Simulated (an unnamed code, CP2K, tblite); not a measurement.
**Running generalised stacking fault on (110) of a KCl-RbCl solid solution (80 atoms) with CP2K**

Aim: run generalised stacking fault on (110) of a KCl-RbCl solid solution (80 atoms) in CP2K and see how near its forces come to a plane-wave reference.

Program: CP2K 2026.2. Level of theory: the method is named at each step. Results are calculated unless marked as measured.

## (1) Set-up

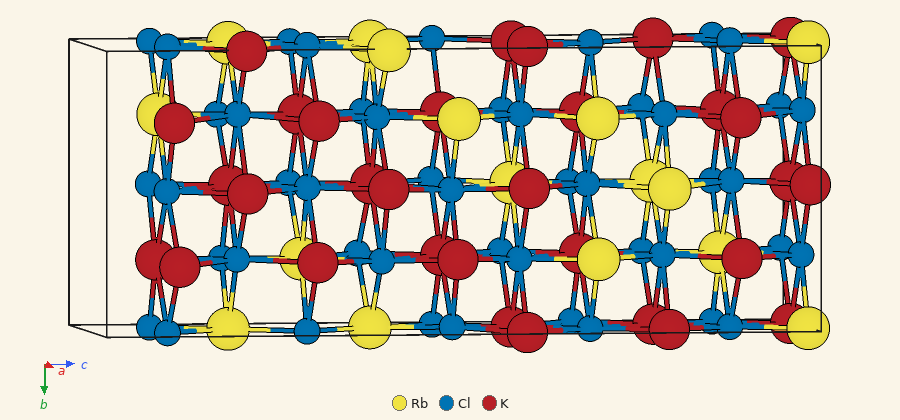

The starting structure, seen from the side, with the c axis across the page (rubidium yellow, chlorine blue, potassium red). Some periodic images of atoms are drawn too.

The cell holds 80 atoms: 13 Rb, 40 Cl and 27 K. Cell: a = 7.339 Å, b = 10.379 Å, c = 26.094 Å, α = 90.0°, β = 86.6°, γ = 90.0°. CsCl-type KCl lattice (a = 3.6697 Å, the value set for the mixture), cell with z along [110], 2 x 2 x 5 periods; the third cell vector is tilted by 0.417 of [001] and lengthened by 0.1 Å, so the cell holds one fault; displaced by a Gaussian of 0.01 Å; 13 of 40 K sites given to Rb at random (lattice constant by Vegard's rule between KCl and RbCl). Then every atom was moved at random, 0.05 Å r.m.s. a Cartesian component. The structure's axis is c.

The yardstick, on the same geometry:

* method: Kohn-Sham DFT, PBE, PAW, plane waves (unnamed code); cutoff 420 eV, Γ point, fermi-dirac smearing of 0.05 eV; PAW set soft_2
* r.m.s. force component: 0.2871 eV/Å
* longest force: 1.7 eV/Å
* pressure: 6.16 GPa
* gap (highest filled to lowest empty level): 5.426 eV
* SCF cycles: 7
* time: 25 s on 4 threads of Arm Neoverse V2, shared host
* CPU time: 96 s

## (2) PBE, DZVP-UZH, 600/50 Ry, diagonalisation

Method: Kohn-Sham DFT, PBE, GTH-PBE pseudopotentials, Gaussian and plane waves, DZVP-MOLOPT (UZH set), diagonalisation.

The input, input.inp:

```
&GLOBAL
  PROJECT cell
  RUN_TYPE ENERGY_FORCE
  PRINT_LEVEL LOW
&END GLOBAL
&FORCE_EVAL
  METHOD QS
  STRESS_TENSOR ANALYTICAL
  &DFT
    BASIS_SET_FILE_NAME BASIS_MOLOPT_UZH
    POTENTIAL_FILE_NAME POTENTIAL_UZH
    &MGRID
      CUTOFF 600
      REL_CUTOFF 50
      NGRIDS 5
    &END MGRID
    &QS
      EPS_DEFAULT 1.0E-12
    &END QS
    &SCF
      SCF_GUESS ATOMIC
      EPS_SCF 1.0E-06
      MAX_SCF 200
      ADDED_MOS 52
      &DIAGONALIZATION
        ALGORITHM STANDARD
      &END DIAGONALIZATION
      &SMEAR ON
        METHOD FERMI_DIRAC
        ELECTRONIC_TEMPERATURE [K] 580
      &END SMEAR
      &MIXING
        METHOD BROYDEN_MIXING
        ALPHA 0.15
        NBROYDEN 8
      &END MIXING
      &PRINT
        &RESTART OFF
        &END RESTART
      &END PRINT
    &END SCF
    &XC
      &XC_FUNCTIONAL PBE
      &END XC_FUNCTIONAL
    &END XC
    &PRINT
      &MULLIKEN ON
      &END MULLIKEN
      &HIRSHFELD ON
        SHAPE_FUNCTION DENSITY
      &END HIRSHFELD
      &MO ON
        EIGENVALUES T
        OCCUPATION_NUMBERS T
        MO_INDEX_RANGE 309 332
        &EACH
          QS_SCF 0
        &END EACH
        ADD_LAST NUMERIC
      &END MO
    &END PRINT
  &END DFT
  &SUBSYS
    &CELL
      A 7.33940 0.00000 0.00000
      B 0.00000 10.37948 0.00000
      C 1.52902 0.00000 26.04870
    &END CELL
    &TOPOLOGY
      COORD_FILE_NAME structure.xyz
      COORD_FILE_FORMAT XYZ
    &END TOPOLOGY
    &KIND Rb
      BASIS_SET DZVP-MOLOPT-PBE-GTH-q9
      POTENTIAL GTH-PBE-q9
    &END KIND
    &KIND Cl
      BASIS_SET DZVP-MOLOPT-PBE-GTH-q7
      POTENTIAL GTH-PBE-q7
    &END KIND
    &KIND K
      BASIS_SET DZVP-MOLOPT-PBE-GTH-q9
      POTENTIAL GTH-PBE-q9
    &END KIND
  &END SUBSYS
  &PRINT
    &FORCES ON
    &END FORCES
    &STRESS_TENSOR ON
    &END STRESS_TENSOR
  &END PRINT
&END FORCE_EVAL
```

The input, structure.xyz:

```xyz
80

Rb 7.25416 10.35011 25.87313
Cl 1.79281 10.37761 2.62467
K 3.73277 0.01578 25.89527
Cl 5.50963 10.35550 2.58481
K 7.38084 5.13680 25.92940
Cl 1.83192 5.17614 2.57205
K 3.64683 5.24050 25.88277
Cl 5.48462 5.22711 2.56996
K 7.28384 2.63774 2.50198
Cl 1.76511 2.68507 5.11492
Rb 3.66517 2.53892 2.59237
Cl 5.46949 2.45257 5.17562
K 7.37048 0.05283 5.14827
Cl 1.82923 0.07255 7.78908
Rb 3.65267 10.35312 5.17015
Cl 5.42466 10.35914 7.74662
K 7.34409 7.86131 2.69187
Cl 1.93786 7.89391 5.25090
K 3.61308 7.82042 2.51266
Cl 5.46675 7.71320 5.14644
K 7.27105 5.23624 5.20740
Cl 1.78949 5.19420 7.75209
K 3.65210 5.14262 5.19541
Cl 5.57114 5.13888 7.73125
K 7.32496 2.62175 7.82998
Cl 1.78470 2.62860 10.47132
K 3.72991 2.58470 7.73516
Cl 5.48432 2.60390 10.31346
Rb 7.44016 0.07629 10.38275
Cl 1.78971 0.01671 13.03998
Rb 3.71126 10.35997 10.38822
Cl 5.57388 10.25565 13.06577
K 7.28883 7.76022 7.78960
Cl 1.74983 7.77838 10.29236
Rb 3.74181 7.82893 7.84665
Cl 5.50137 7.84346 10.48252
K 7.26538 5.13514 10.40854
Cl 1.75962 5.13286 12.99622
K 3.71708 5.14729 10.41609
Cl 5.52115 5.28098 13.03138
Rb 7.34228 2.60193 12.98528
Cl 1.82660 2.64334 15.60760
K 3.71315 2.57162 12.99127
Cl 5.57172 2.55366 15.57843
K 7.24001 0.00861 15.52424
Cl 1.91176 10.32488 18.14631
K 3.70452 0.02564 15.59379
Cl 5.48931 0.00156 18.17314
K 7.33102 7.70708 12.94725
Cl 1.81431 7.75223 15.55576
K 3.62151 7.77454 13.01914
Cl 5.48674 7.82322 15.55733
K 7.32745 5.15424 15.57843
Cl 1.88394 5.27195 18.04862
Rb 3.77413 5.16223 15.58676
Cl 5.35123 5.12777 18.07884
[... 20 atom lines left out ...]
K 7.40984 7.78025 23.40267
Cl 1.82123 7.75492 25.88668
Rb 3.76644 7.77952 23.27920
Cl 5.52202 7.78606 25.93617
```

On the command line:

```
$ OMP_NUM_THREADS=2 cp2k.psmp -i input.inp > output.txt
```

Numbers of over 12 decimals in the logs are rounded to 6 here.

The log of the run:

```text
CP2K| version string:                                       CP2K version 2026.2
 CP2K| Input file name                                                 input.inp
 GLOBAL| Basis set file name                                    BASIS_MOLOPT_UZH
 GLOBAL| Potential file name                                       POTENTIAL_UZH
 GLOBAL| Run type                                                   ENERGY_FORCE
 GLOBAL| Total number of message passing processes                             1
 GLOBAL| Number of threads for this process                                    2
 TOTAL NUMBERS AND MAXIMUM NUMBERS
  Total number of            - Atomic kinds:                                   3
                             - Atoms:                                         80
                             - Shell sets:                                    80
                             - Shells:                                       440
                             - Primitive Cartesian functions:                413
                             - Cartesian basis functions:                   1160
                             - Spherical basis functions:                   1080
  Maximum angular momentum of- Orbital basis functions:                        2
                             - Local part of the GTH pseudopotential:          2
                             - Non-local part of the GTH pseudopotential:      3
 SCF PARAMETERS         Density guess:                                    ATOMIC
                        max_scf:                                             200
                        eps_scf:                                        1.00E-06
                        added MOs                                        52    0
                        Mixing method:                            BROYDEN_MIXING
                                                charge density mixing in g-space
                        Smear method:                                FERMI_DIRAC
                        Electronic temperature [K]:                        580.0
                        Electronic temperature [a.u.]:                  1.84E-03
                        Accuracy threshold:                             1.00E-10
 Extrapolation method: initial_guess
 Number of electrons:                                                        640
 Number of occupied orbitals:                                                320
 Number of molecular orbitals:                                               372
 Number of orbital functions:                                               1080
 Number of independent orbital functions:                                   1080
 SCF WAVEFUNCTION OPTIMIZATION
  Step     Update method    Convergence         Total energy    Change
     1 NoMix/Diag. 0.15E+00     0.61527098     -1684.3619794550 -1.68E+03
     2 Broy./Diag. 0.15E+00     0.03092154     -1655.1764078813  2.92E+01
     3 Broy./Diag. 0.15E+00     0.09861981     -1669.4089654352 -1.42E+01
     4 Broy./Diag. 0.15E+00     0.00495169     -1678.8180969168 -9.41E+00
[...]
21 Broy./Diag. 0.15E+00     0.00000175     -1679.9267640760 -2.28E-05
    22 Broy./Diag. 0.15E+00     0.00000060     -1679.9267423657  2.17E-05
  *** SCF run converged in    22 steps ***
  Electronic density on regular grids:       -640.0000000000        0.0000000000
  Core density on regular grids:              639.9999999995       -0.0000000005
  Total charge density on r-space grids:       -0.0000000005
  Total charge density g-space grids:          -0.0000000005
  Overlap energy of the core charge distribution:               3e-14
  Self energy of the core charge distribution:              -3589.941333
  Core Hamiltonian energy:                                    833.862696
  Hartree energy:                                            1363.060140
  Exchange-correlation energy:                               -286.908246
  Electronic entropic energy:                                  -0.000000
  Fermi energy:                                                 0.235035
  Total energy:                                             -1679.926742
  Total energy (extrapolated to T->0):                      -1679.926742
 MO| EIGENVALUES AND OCCUPATION NUMBERS
 MO|
 MO|  Index      Eigenvalue [a.u.]        Eigenvalue [eV]             Occupation
 MO|    309               0.085983               2.339703               2.000000
 MO|    310               0.086089               2.342594               2.000000
 MO|    311               0.086607               2.356707               2.000000
[...]
MO|    331               0.329004               8.952649               0.000000
 MO|    332               0.330687               8.998462               0.000000
 MO| Sum:                                                             640.000000
 MO| E(Fermi):            0.235035 a.u.          6.395629 eV
 MO| Band gap:            0.197892 a.u.          5.384917 eV
 !-----------------------------------------------------------------------------!
                     Mulliken Population Analysis
 #  Atom  Element  Kind  Atomic population                           Net charge
       1     Rb       1          8.387322                              0.612678
       2     Cl       2          7.599280                             -0.599280
       3     K        3          8.407055                              0.592945
[...]
79     Rb       1          8.324496                              0.675504
      80     Cl       2          7.586551                             -0.586551
 # Total charge                            640.000000                 -0.000000
 !-----------------------------------------------------------------------------!
 !-----------------------------------------------------------------------------!
                           Hirshfeld Charges
  #Atom  Element  Kind  Ref Charge     Population                    Net charge
      1       Rb     1       9.000          8.763                         0.237
      2       Cl     2       7.000          7.235                        -0.235
      3       K      3       9.000          8.757                         0.243
[...]
79       Rb     1       9.000          8.759                         0.241
     80       Cl     2       7.000          7.234                        -0.234
  Total Charge                                                           -0.000
 !-----------------------------------------------------------------------------!
 ENERGY| Total FORCE_EVAL ( QS ) energy [hartree]          -1679.926732
 FORCES| Atomic forces [hartree/bohr]
 FORCES|   Atom     x               y               z               |f|
 FORCES|      1  9.18709252E-03  1.13919158E-03 -1.70134082E-02   1.93689567E-02
 FORCES|      2 -4.53786502E-03 -1.16779912E-03  2.22109175E-03   5.18548187E-03
 FORCES|      3 -4.22730819E-03 -1.46790204E-03 -1.03514100E-02   1.12772585E-02
[...]
FORCES|     79 -6.02929229E-03  1.11578592E-03  6.96534656E-03   9.27973041E-03
 FORCES|     80  1.26733346E-03 -4.80494410E-03 -1.77199906E-02   1.84035781E-02
 FORCES| Sum     4.88663121E-05 -3.15347924E-05  3.11906808E-05
 FORCES| Total atomic force                                       6.59940767E-05
 STRESS| Analytical stress tensor [bar]
 STRESS|                        x                   y                   z
 STRESS|      x        7.91561857528E+04   4.30070635306E+02  -2.27629701999E+03
 STRESS|      y        4.30070635306E+02   5.19284874219E+04   1.49457834298E+02
 STRESS|      z       -2.27629701999E+03   1.49457834298E+02   6.72494762587E+04
 STRESS| 1/3 Trace                                             6.61113831445E+04
```

Banners, paths, timers and routine set-up lines are dropped from the logs unmarked, and long logs keep their key lines alone; longer cuts are marked.

Compared with the plane-wave run:

- r.m.s. force component: 0.309 eV/Å
- r.m.s. difference of force components: 23.75 meV/Å
- longest difference of force vectors: 153.9 meV/Å
- force difference over r.m.s. force: 8.273 %
- slope of forces against the reference's: 1.076
- correlation of force components: 0.9995
- gap (highest filled to lowest empty level): 5.385 eV
- gap difference: -0.0409 eV
- pressure: 6.611 GPa
- pressure difference: 0.4507 GPa

Length of the force difference by element (eV/Å):

| element | atoms | mean | most |
| --- | --- | --- | --- |
| Cl | 40 | 0.039 | 0.15 |
| K | 27 | 0.019 | 0.047 |
| Rb | 13 | 0.049 | 0.12 |

Levels nearest the highest filled one (eV from it): -0.23, -0.23, -0.21, -0.20, -0.19, -0.18, -0.16, -0.14, -0.13, -0.11, -0.09, 0.00, 5.38, 5.80, 5.95, 6.07, 6.15, 6.17, 6.22, 6.24, 6.26, 6.34, 6.38, 6.43.

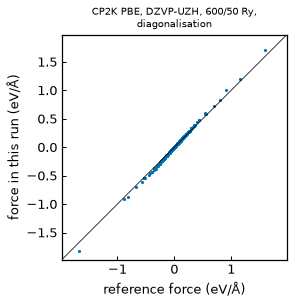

Force components against those of the reference; the line marks equality.

A closer look about K17, which has 7 bonded neighbours where the commonest count for K is 8: 12 atoms, nearest first, numbered in the order of the input, with positions taken from that point.

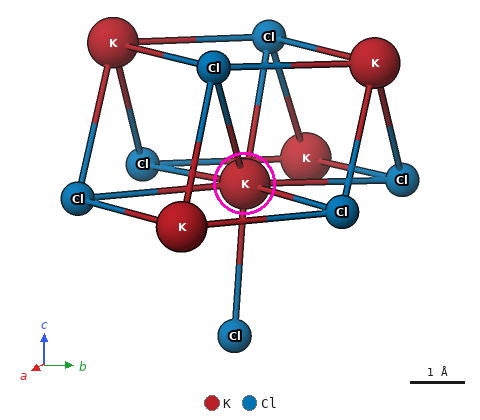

The atoms of the table, within 3.7 Å (arrows a, b, c point along x, y, z); some may hide others; the central atom is ringed.

| atom | x | y | z | distance (Å) | bonds | Hirshfeld charge (e) | Fx | Fy | Fz (eV/Å) |
| --- | --- | --- | --- | --- | --- | --- | --- | --- | --- |
| K17 | 0.00 | 0.00 | 0.00 | 0.00 | 7 | 0.23 | -0.04 | -0.19 | 0.23 |
| Cl78 | 0.29 | -0.11 | -2.85 | 2.87 | 7 | -0.24 | 0.17 | 0.01 | -0.01 |
| Cl2 | 1.79 | 2.52 | -0.07 | 3.09 | 7 | -0.23 | -0.23 | -0.06 | 0.11 |
| Cl20 | -1.88 | -0.15 | 2.45 | 3.09 | 8 | -0.24 | 0.29 | 0.00 | -0.03 |
| Cl4 | -1.83 | 2.49 | -0.11 | 3.10 | 7 | -0.23 | 0.04 | -0.13 | 1.00 |
| Cl18 | 1.93 | 0.03 | 2.56 | 3.21 | 8 | -0.24 | -0.61 | -0.49 | -0.14 |
| Cl8 | -1.86 | -2.63 | -0.12 | 3.23 | 7 | -0.24 | -0.03 | 0.05 | 0.73 |
| Cl6 | 1.83 | -2.69 | -0.12 | 3.25 | 7 | -0.24 | -0.21 | 0.21 | 0.58 |
| K13 | 0.03 | 2.57 | 2.46 | 3.56 | 8 | 0.23 | -0.07 | -0.06 | 0.13 |
| K19 | 3.61 | -0.04 | -0.18 | 3.61 | 7 | 0.23 | -0.09 | -0.13 | 1.20 |
| K21 | -0.07 | -2.63 | 2.52 | 3.64 | 8 | 0.23 | 0.18 | -0.11 | -0.19 |
| K19 | -3.73 | -0.04 | -0.18 | 3.74 | 7 | 0.23 | -0.09 | -0.13 | 1.20 |

Forces lie 8.3 % from the reference's.

## (3) PBEsol, PBE potentials, DZVP-UZH, 600/50 Ry, diagonalisation

Method: Kohn-Sham DFT, PBEsol, GTH-PBE pseudopotentials, Gaussian and plane waves, DZVP-MOLOPT (UZH set), diagonalisation.

input.inp: that of step 2 with these lines changed.

```diff
@@ -42,3 +42,6 @@
     &XC
-      &XC_FUNCTIONAL PBE
+      &XC_FUNCTIONAL
+        &PBE
+          PARAMETRIZATION PBESOL
+        &END PBE
       &END XC_FUNCTIONAL
```

structure.xyz is that of step 2.

The log of the run:

```text
CP2K| version string:                                       CP2K version 2026.2
 CP2K| Input file name                                                 input.inp
 GLOBAL| Basis set file name                                    BASIS_MOLOPT_UZH
 GLOBAL| Potential file name                                       POTENTIAL_UZH
[... lines left out ...]
 Number of electrons:                                                        640
[... lines left out ...]
  Step     Update method    Convergence         Total energy    Change
[... lines left out ...]
  *** SCF run converged in    21 steps ***
[... lines left out ...]
  Fermi energy:                                                 0.225893
  Total energy:                                             -1675.663155
  Total energy (extrapolated to T->0):                      -1675.663155
[... lines left out ...]
 MO| E(Fermi):            0.225893 a.u.          6.146857 eV
[... lines left out ...]
 ENERGY| Total FORCE_EVAL ( QS ) energy [hartree]          -1675.663203
[... lines left out ...]
 FORCES|      1  8.64698646E-03  1.02259436E-03 -1.70222212E-02   1.91199395E-02
 FORCES|      2 -4.10426961E-03 -1.04810583E-03  2.73834543E-03   5.04401532E-03
 FORCES|      3 -4.00345249E-03 -1.35657205E-03 -1.00929191E-02   1.09423460E-02
[...]
FORCES|     79 -5.75080661E-03  9.75067995E-04  6.48152444E-03   8.71967277E-03
 FORCES|     80  1.25026698E-03 -4.22566232E-03 -1.74816272E-02   1.80284963E-02
 FORCES| Sum    -2.15885363E-05 -4.71043221E-05  4.60302072E-05
 FORCES| Total atomic force                                       6.93084558E-05
 STRESS| Analytical stress tensor [bar]
 STRESS|                        x                   y                   z
 STRESS|      x        6.00788650348E+04   4.21618565863E+02  -2.14133917367E+03
 STRESS|      y        4.21618565863E+02   3.14979208471E+04   1.44683127866E+02
 STRESS|      z       -2.14133917367E+03   1.44683127866E+02   4.58977518513E+04
 STRESS| 1/3 Trace                                             4.58248459110E+04
```

Numbers from this run, and their distance from the reference:

```
r.m.s. force component                           : 0.2944 eV/Å
r.m.s. difference of force components            : 12.75 meV/Å
longest difference of force vectors              : 99.79 meV/Å
force difference over r.m.s. force               : 4.441 %
slope of forces against the reference's          : 1.025
correlation of force components                  : 0.9993
gap (highest filled to lowest empty level) : 5.181 eV
gap difference                                   : -0.2447 eV
pressure                                         : 4.582 GPa
pressure difference                              : -1.578 GPa
```

Against the first run (8.3 %), the force difference from the reference is 4.4 %; another functional landing nearer a PBE reference means that errors partly cancel.

[end of part 1 of 2]

[Also dropped from logs without a mark: logging warnings of Python, and SIESTA's first energy breakdown and zero terms.]

[Logs are printed without paths, hosts, clocks, repeated set-up lines and the standing remarks that a program may print on its own settings, such as how far it seeks lower states.]

[Hosts, paths, dates, database ids (printed as entryN), source tags and the programs' standing remarks are cut or masked in the printed files.]
